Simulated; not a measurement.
**YC$_{2}$: geometry relaxation (part 1 of 2)**

- system: YC$_{2}$ (I4/mmm, 3 atoms in the cell)
- method: DFT PBEsol, scalar-relativistic, plane waves, PAW, no spin polarisation

Figures and captions count atoms from 1; the log counts them from 0 in places.

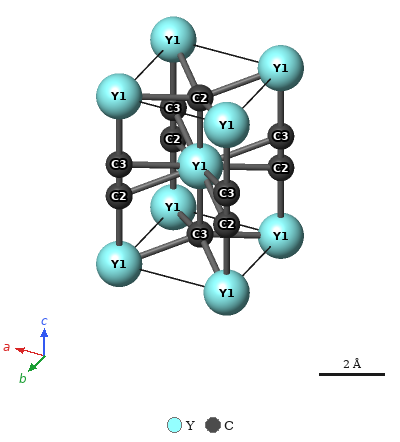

The starting structure (ball-and-stick view of the cell 2 times as large as that of the calculation, set on its symmetry axes, seen at an oblique angle; atoms are numbered from 1 in the order of the input).

## Summary

- outcome: converged
- space group (tolerance 0.01 Å): I4/mmm (139)
- electrons treated: 19
- free energy: −4289.1067 eV
- Fermi energy: 11.191 eV
- gap on the k-point mesh: none (metallic)
- pressure: −0.02 GPa
- final volume: 40.39 Å³
- largest force (length of the vector) at the end: 0.001 eV/Å
- final cell: a = 4.003 Å, b = 4.003 Å, c = 4.003 Å, α = 126.16°, β = 126.16°, γ = 79.63°
- hardware: 8 threads of AMD EPYC (Zen 5), 64 GiB of memory available, shared host
- wall time: 3 s (CPU time 19 s)
- peak memory: 0.5 GiB

## Input
```yaml
crystal:
  lattice:
    - [-1.860567522, 1.860567522, 3.0515220542]
    - [1.860567522, -1.860567522, 3.0515220542]
    - [1.860567522, 1.860567522, -3.0515220542]
  atoms:
    - { symbol: "Y", position: [0.0, 0.0, 0.0] }
    - { symbol: C, position: [0.406, 0.406, 0.0] }
    - { symbol: C, position: [0.594, 0.594, 0.0] }
basis:
  ecutwfc: 420
  ecutrho_ratio: 4
kpoints:
  mp_grid: { grid: [12, 12, 12] }
hamiltonian:
  xc: pbesol
scf:
  occupations: { method: gaussian, width: 0.05 }
output:
  forces: true
  stress: true
  eigenvalues: true
relax:
  f_tol: 0.01
  max_steps: 60
  cell: { stress_tol: 0.04 }
```

Run as:
```bash
dft run input.yaml --threads 8 --pin off --max-ram 15360MiB --backend cpu --events-out ev --progress --plain --runs-dir out
```

## Output
```
Engine: dft, x86_64-unknown-linux-gnu
Pseudopotentials: kind: paw
Pseudopotential: Y, paw, valence charge 11, recommended cutoff 420 eV (normal), Y.paw
Pseudopotential: C, paw, valence charge 4, recommended cutoff 420 eV (normal), C.paw
Functional definition: PBEsol
  exchange = pbesol_x
  correlation = pbesol_c
Crystal: 3 atoms, lattice volume = 42.254 Å³
Basis set: ecut = 420 eV, 815 PW (Γ), exchange–correlation on 54×54×54 points (8 copies of the dense FFT grid, shifted against one another)
Bands: 14, of which v1, the nominal top of the filled ones, is band 10 counted from 1 (9 counted from 0)
Symmetry: 16 space group operations
Space group: I4/mmm (ITA 139), of the structure as read, at distance tolerance 3.5e-5 Å
k-points: 163 of 1728
Non-local potential: Y, projectors of the file, l = 0: 3, l = 1: 2, l = 2: 2, l = 3: 1
Non-local potential: C, projectors of the file, l = 0: 2, l = 1: 2, l = 2: 1
PAW form: soft (Blöchl's): semilocal exchange-correlation on the pseudo side does not see the compensation charge
PAW frozen core: Y, regenerated for the run's functional, and the local potential with it (the file was generated under x = pbe(κ = 0.804, μ = 0.2195149727645171), c = pbe(β = 0.06672455060314922))
PAW frozen core: C, regenerated for the run's functional, and the local potential with it (the file was generated under x = pbe(κ = 0.804, μ = 0.2195149727645171), c = pbe(β = 0.06672455060314922))
PAW one-centre angular grid: Y, 590 points (default); XC on 64 Gauss nodes
PAW one-centre angular grid: C, 110 points (default); XC on 64 Gauss nodes
Initial density: superposition of atomic densities (neutral atoms: chi_scale 0, normalization atom), corrected by the library's trained network
Initial wavefunctions: pseudopotential atomic-orbital guess
Functional: x = pbesol(κ = 0.804, μ = 0.12345679012345678), c = pbesol(β = 0.046)
SCF iter   1: F=—  HF=-4288.130648 eV  |F-HF|=—  |Δ(HF+E_count)|=         —  Δρ=6.70e-3  dr2=2.15e-2  ethr=1.77e-3  ⟨swp⟩=5.7  Hψ=11660  notcnv=0
preconditioner: auto → Kerker (q_TF=auto, 2.388 Å⁻¹)  [metal: Δε(μ)=0.008 eV  Ē_g=15.682 eV  σ=0.050 eV  W_gap=0.09  n_scr=14 (ndim 8)  ℏωp=23.6 eV  f_vac=0.000  D(μ)=1.09/eV (n_scr^D=10)]
SCF iter   2: F=—  HF=-4288.126317 eV  |F-HF|=—  |Δ(HF+E_count)|=   4.33e-3  Δρ=2.64e-3  dr2=3.27e-3  ethr=1.13e-4  ⟨swp⟩=1.4  Hψ=3685  notcnv=0  defer=34
SCF iter   3: F=—  HF=-4288.126199 eV  |F-HF|=—  |Δ(HF+E_count)|=   1.18e-4  Δρ=5.66e-4  dr2=1.33e-4  ethr=1.72e-5  ⟨swp⟩=2.0  Hψ=2947  notcnv=0  defer=34
SCF iter   4: F=—  HF=-4288.126216 eV  |F-HF|=—  |Δ(HF+E_count)|=   1.64e-5  Δρ=1.20e-4  dr2=4.45e-6  ethr=7.01e-7  ⟨swp⟩=2.5  Hψ=3341  notcnv=0  defer=34
SCF iter   5: F=—  HF=-4288.126220 eV  |F-HF|=—  |Δ(HF+E_count)|=   4.77e-6  Δρ=4.14e-5  dr2=7.45e-7  ethr=2.34e-8  ⟨swp⟩=2.3  Hψ=3513  notcnv=0  defer=34
SCF iter   6: F=-4288.126221 eV  HF=-4288.126221 eV  |F-HF|=5.17e-9  |Δ(HF+E_count)|=   1.66e-7  Δρ=7.18e-6  dr2=1.56e-8  ethr=5.26e-10  ⟨swp⟩=4.7  Hψ=10767  notcnv=0
the search or the solves at the SCF's close seem to have found levels that the self-consistency loop had missed (the run counts 1). By its estimate they hold under 1e-12 electrons; where the run keeps them, the occupations were computed again with them
SCF 1 converged in 6 iterations: F = -4288.126221 eV  dr2 = 1.56e-8
  greatest PAW one-centre occupation: 0.992 electrons in one spin orbital (limit 2), on the Y atom at site 0 (counted from 0), in its partial waves of l = 0
relax step   1: F+E_penalty+E_count = -4288.12622057 eV  Δ(F+E_penalty+E_count) = +0.000e0 eV  max|allowed force component| = 1.446e1 eV/Å  Δτ_max = 0.0000 Å  P = +14.907 GPa  Ω = 42.254 Å³  (6 SCF iters, dr2 threshold 1.00e-7 eV, accepted)
Crystal: 3 atoms, lattice volume = 37.843 Å³
Basis set: ecut = 420 eV, 747 PW (Γ), exchange–correlation on 54×54×54 points (8 copies of the dense FFT grid, shifted against one another)
Initial density: handed on by an earlier stage of this run
Initial wavefunctions: those handed on with the density
iter 1 solved again at ethr=7.67e-4 eV; its pass at ethr=3.10e-3 eV (dr2=1.46e-1 eV) is discarded
SCF iter   1: F=—  HF=-4289.055995 eV  |F-HF|=—  |Δ(HF+E_count)|=         —  Δρ=2.63e-2  dr2=1.44e-1  ethr=7.67e-4  ⟨swp⟩=1.0  Hψ=17522  notcnv=0
preconditioner: auto → Kerker (q_TF=auto, 2.432 Å⁻¹)  [metal: Δε(μ)=0.007 eV  Ē_g=15.682 eV  σ=0.050 eV  W_gap=0.08  n_scr=10 (ndim 8)  ℏωp=24.9 eV  f_vac=0.000  D(μ)=1.03/eV (n_scr^D=10)]
SCF iter   2: F=—  HF=-4289.025779 eV  |F-HF|=—  |Δ(HF+E_count)|=   3.02e-2  Δρ=1.31e-2  dr2=3.17e-2  ethr=7.60e-4  ⟨swp⟩=2.8  Hψ=3552  notcnv=0
SCF iter   3: F=—  HF=-4289.016877 eV  |F-HF|=—  |Δ(HF+E_count)|=   8.90e-3  Δρ=1.11e-3  dr2=3.47e-4  ethr=1.67e-4  ⟨swp⟩=2.0  Hψ=3900  notcnv=0
SCF iter   4: F=—  HF=-4289.016844 eV  |F-HF|=—  |Δ(HF+E_count)|=   3.31e-5  Δρ=2.79e-4  dr2=3.19e-5  ethr=1.83e-6  ⟨swp⟩=2.4  Hψ=3059  notcnv=0
SCF iter   5: F=—  HF=-4289.016848 eV  |F-HF|=—  |Δ(HF+E_count)|=   4.76e-6  Δρ=3.71e-5  dr2=3.56e-7  ethr=1.68e-7  ⟨swp⟩=2.1  Hψ=3697  notcnv=0
SCF iter   6: F=-4289.016849 eV  HF=-4289.016849 eV  |F-HF|=1.82e-10  |Δ(HF+E_count)|=   8.60e-8  Δρ=5.63e-6  dr2=9.82e-9  ethr=1.58e-9  ⟨swp⟩=5.9  Hψ=10049  notcnv=0
SCF 2 converged in 6 iterations: F = -4289.016849 eV  dr2 = 9.82e-9
  greatest PAW one-centre occupation: 0.993 electrons in one spin orbital (limit 2), on the Y atom at site 0 (counted from 0), in its partial waves of l = 0
relax step   2: F+E_penalty+E_count = -4289.01684859 eV  Δ(F+E_penalty+E_count) = -8.906e-1 eV  max|allowed force component| = 1.882e0 eV/Å  Δτ_max = 0.0665 Å  P = +12.141 GPa  Ω = 37.843 Å³  energy of the carried Pulay correction = +7.995e-3 eV  (6 SCF iters, dr2 threshold 3.00e-7 eV, accepted)
Crystal: 3 atoms, lattice volume = 40.436 Å³
Basis set: ecut = 420 eV, 767 PW (Γ), exchange–correlation on 54×54×54 points (8 copies of the dense FFT grid, shifted against one another)
iter 1 solved again at ethr=3.09e-4 eV; its pass at ethr=3.10e-3 eV (dr2=5.88e-2 eV) is discarded
SCF iter   1: F=—  HF=-4289.123764 eV  |F-HF|=—  |Δ(HF+E_count)|=         —  Δρ=1.04e-2  dr2=5.81e-2  ethr=3.09e-4  ⟨swp⟩=1.0  Hψ=16127  notcnv=0
preconditioner: auto → Kerker (q_TF=auto, 2.406 Å⁻¹)  [metal: Δε(μ)=0.028 eV  Ē_g=15.451 eV  σ=0.050 eV  W_gap=0.30  n_scr=10 (ndim 8)  ℏωp=24.1 eV  f_vac=0.000  D(μ)=1.01/eV (n_scr^D=10)]
SCF iter   2: F=—  HF=-4289.108230 eV  |F-HF|=—  |Δ(HF+E_count)|=   1.55e-2  Δρ=4.34e-3  dr2=9.99e-3  ethr=3.06e-4  ⟨swp⟩=2.3  Hψ=3529  notcnv=0
SCF iter   3: F=—  HF=-4289.104829 eV  |F-HF|=—  |Δ(HF+E_count)|=   3.40e-3  Δρ=8.88e-4  dr2=3.69e-4  ethr=5.26e-5  ⟨swp⟩=2.0  Hψ=3511  notcnv=0
SCF iter   4: F=—  HF=-4289.104751 eV  |F-HF|=—  |Δ(HF+E_count)|=   7.84e-5  Δρ=1.99e-4  dr2=2.07e-5  ethr=1.94e-6  ⟨swp⟩=2.7  Hψ=3516  notcnv=0
SCF iter   5: F=—  HF=-4289.104750 eV  |F-HF|=—  |Δ(HF+E_count)|=   1.14e-6  Δρ=3.63e-5  dr2=3.90e-7  ethr=1.09e-7  ⟨swp⟩=2.3  Hψ=3729  notcnv=0
SCF iter   6: F=-4289.104750 eV  HF=-4289.104750 eV  |F-HF|=4.48e-9  |Δ(HF+E_count)|=   1.32e-7  Δρ=5.97e-6  dr2=9.89e-9  ethr=1.58e-9  ⟨swp⟩=5.0  Hψ=9903  notcnv=0
SCF 3 converged in 6 iterations: F = -4289.104750 eV  dr2 = 9.89e-9
relax step   3: F+E_penalty+E_count = -4289.10474971 eV  Δ(F+E_penalty+E_count) = -8.790e-2 eV  max|allowed force component| = 7.054e-1 eV/Å  Δτ_max = 0.0006 Å  P = +0.977 GPa  Ω = 40.436 Å³  energy of the carried Pulay correction = +3.192e-3 eV  (6 SCF iters, dr2 threshold 3.00e-7 eV, accepted)
Crystal: 3 atoms, lattice volume = 40.489 Å³
Basis set: ecut = 420 eV, 775 PW (Γ), exchange–correlation on 54×54×54 points (8 copies of the dense FFT grid, shifted against one another)
iter 1 solved again at ethr=6.94e-6 eV; its pass at ethr=3.10e-3 eV (dr2=1.32e-3 eV) is discarded
SCF iter   1: F=—  HF=-4289.108686 eV  |F-HF|=—  |Δ(HF+E_count)|=         —  Δρ=1.89e-3  dr2=1.42e-3  ethr=6.94e-6  ⟨swp⟩=1.7  Hψ=14046  notcnv=0
preconditioner: auto → Kerker (q_TF=auto, 2.405 Å⁻¹)  [metal: Δε(μ)=0.033 eV  Ē_g=15.479 eV  σ=0.050 eV  W_gap=0.36  n_scr=10 (ndim 8)  ℏωp=24.1 eV  f_vac=0.000  D(μ)=1.17/eV (n_scr^D=10)]
SCF iter   2: F=—  HF=-4289.108308 eV  |F-HF|=—  |Δ(HF+E_count)|=   3.78e-4  Δρ=8.47e-4  dr2=2.42e-4  ethr=6.94e-6  ⟨swp⟩=2.2  Hψ=2990  notcnv=0
SCF iter   3: F=—  HF=-4289.108220 eV  |F-HF|=—  |Δ(HF+E_count)|=   8.78e-5  Δρ=1.03e-4  dr2=3.64e-6  ethr=1.28e-6  ⟨swp⟩=2.0  Hψ=3177  notcnv=0
SCF iter   4: F=-4289.108219 eV  HF=-4289.108219 eV  |F-HF|=6.22e-8  |Δ(HF+E_count)|=   1.37e-6  Δρ=1.82e-5  dr2=1.69e-7  ethr=1.58e-9  ⟨swp⟩=6.4  Hψ=11532  notcnv=0
SCF 4 converged in 4 iterations: F = -4289.108219 eV  dr2 = 1.69e-7
relax step   4: F+E_penalty+E_count = -4289.10821869 eV  Δ(F+E_penalty+E_count) = -3.469e-3 eV  max|allowed force component| = 2.266e-1 eV/Å  Δτ_max = 0.0034 Å  P = +0.112 GPa  Ω = 40.489 Å³  energy of the carried Pulay correction = +3.097e-3 eV  (4 SCF iters, dr2 threshold 3.00e-7 eV, accepted)
Crystal: 3 atoms, lattice volume = 40.430 Å³
iter 1 solved again at ethr=1.14e-6 eV; its pass at ethr=3.10e-3 eV (dr2=2.16e-4 eV) is discarded
SCF iter   1: F=—  HF=-4289.108876 eV  |F-HF|=—  |Δ(HF+E_count)|=         —  Δρ=8.15e-4  dr2=2.40e-4  ethr=1.14e-6  ⟨swp⟩=1.6  Hψ=14062  notcnv=0
preconditioner: auto → Kerker (q_TF=auto, 2.406 Å⁻¹)  [metal: Δε(μ)=0.022 eV  Ē_g=15.479 eV  σ=0.050 eV  W_gap=0.24  n_scr=10 (ndim 8)  ℏωp=24.1 eV  f_vac=0.000  D(μ)=1.16/eV (n_scr^D=10)]
SCF iter   2: F=—  HF=-4289.108815 eV  |F-HF|=—  |Δ(HF+E_count)|=   6.06e-5  Δρ=3.85e-4  dr2=4.80e-5  ethr=1.14e-6  ⟨swp⟩=2.2  Hψ=2998  notcnv=0
SCF iter   3: F=—  HF=-4289.108798 eV  |F-HF|=—  |Δ(HF+E_count)|=   1.68e-5  Δρ=4.73e-5  dr2=1.15e-6  ethr=2.52e-7  ⟨swp⟩=2.0  Hψ=3173  notcnv=0
SCF iter   4: F=-4289.108798 eV  HF=-4289.108798 eV  |F-HF|=1.76e-8  |Δ(HF+E_count)|=   3.27e-7  Δρ=1.20e-5  dr2=7.20e-8  ethr=1.58e-9  ⟨swp⟩=6.0  Hψ=10686  notcnv=0
SCF 5 converged in 4 iterations: F = -4289.108798 eV  dr2 = 7.20e-8
relax step   5: F+E_penalty+E_count = -4289.10879809 eV  Δ(F+E_penalty+E_count) = -5.794e-4 eV  max|allowed force component| = 7.721e-3 eV/Å  Δτ_max = 0.0023 Å  P = -0.014 GPa  Ω = 40.430 Å³  energy of the carried Pulay correction = +3.203e-3 eV  (4 SCF iters, dr2 threshold 3.00e-7 eV, accepted)
Crystal: 3 atoms, lattice volume = 40.432 Å³
iter 1 solved again at ethr=1.94e-9 eV; its pass at ethr=3.10e-3 eV (dr2=3.69e-7 eV) is discarded
SCF iter   1: F=—  HF=-4289.108796 eV  |F-HF|=—  |Δ(HF+E_count)|=         —  Δρ=3.71e-5  dr2=5.09e-7  ethr=1.94e-9  ⟨swp⟩=2.0  Hψ=15617  notcnv=0
preconditioner: auto → Kerker (q_TF=auto, 2.406 Å⁻¹)  [metal: Δε(μ)=0.020 eV  Ē_g=15.482 eV  σ=0.050 eV  W_gap=0.22  n_scr=10 (ndim 8)  ℏωp=24.1 eV  f_vac=0.000  D(μ)=1.16/eV (n_scr^D=10)]
SCF iter   2: F=—  HF=-4289.108796 eV  |F-HF|=—  |Δ(HF+E_count)|=   1.39e-7  Δρ=2.06e-5  dr2=1.71e-7  ethr=1.94e-9  ⟨swp⟩=2.0  Hψ=3131  notcnv=0
SCF iter   3: F=-4289.108796 eV  HF=-4289.108796 eV  |F-HF|=3.85e-9  |Δ(HF+E_count)|=   5.59e-8  Δρ=3.84e-6  dr2=9.85e-9  ethr=8.91e-11  ⟨swp⟩=3.0  Hψ=9048  notcnv=0
SCF 6 converged in 3 iterations: F = -4289.108796 eV  dr2 = 9.85e-9
relax step   6: F+E_penalty+E_count = -4289.10879579 eV  Δ(F+E_penalty+E_count) = +2.305e-6 eV  max|allowed force component| = 4.234e-4 eV/Å  Δτ_max = 0.0000 Å  P = -0.002 GPa  Ω = 40.432 Å³  energy of the carried Pulay correction = +3.199e-3 eV  (3 SCF iters, dr2 threshold 1.69e-8 eV, accepted)
Initial wavefunctions: pseudopotential atomic-orbital guess (no wavefunctions were taken with the density)
iter 1 solved again at ethr=1.51e-7 eV; its pass at ethr=3.10e-3 eV (dr2=2.86e-5 eV) is discarded
SCF iter   1: F=—  HF=-4289.106644 eV  |F-HF|=—  |Δ(HF+E_count)|=         —  Δρ=1.53e-4  dr2=1.49e-6  ethr=1.51e-7  ⟨swp⟩=4.0  Hψ=18185  notcnv=0
preconditioner: auto → Kerker (q_TF=auto, 2.406 Å⁻¹)  [metal: Δε(μ)=0.021 eV  Ē_g=15.482 eV  σ=0.050 eV  W_gap=0.22  n_scr=10 (ndim 8)  ℏωp=24.1 eV  f_vac=0.000  D(μ)=1.16/eV (n_scr^D=10)]
SCF iter   2: F=—  HF=-4289.106646 eV  |F-HF|=—  |Δ(HF+E_count)|=   1.66e-6  Δρ=8.09e-5  dr2=3.43e-7  ethr=7.85e-9  ⟨swp⟩=2.4  Hψ=3274  notcnv=0
SCF iter   3: F=—  HF=-4289.106647 eV  |F-HF|=—  |Δ(HF+E_count)|=   8.65e-7  Δρ=7.79e-6  dr2=4.50e-9  ethr=1.81e-9  ⟨swp⟩=2.0  Hψ=3177  notcnv=0
SCF iter   4: F=—  HF=-4289.106647 eV  |F-HF|=—  |Δ(HF+E_count)|=   7.24e-9  Δρ=5.37e-7  dr2=1.11e-10  ethr=2.37e-11  ⟨swp⟩=2.1  Hψ=3040  notcnv=0
SCF iter   5: F=-4289.106647 eV  HF=-4289.106647 eV  |F-HF|=0.00e0  |Δ(HF+E_count)|=  1.09e-11  Δρ=1.29e-7  dr2=9.40e-12  ethr=1.00e-12  ⟨swp⟩=6.0  Hψ=9194  notcnv=0
SCF 7 converged in 5 iterations: F = -4289.106647 eV  dr2 = 9.40e-12
```
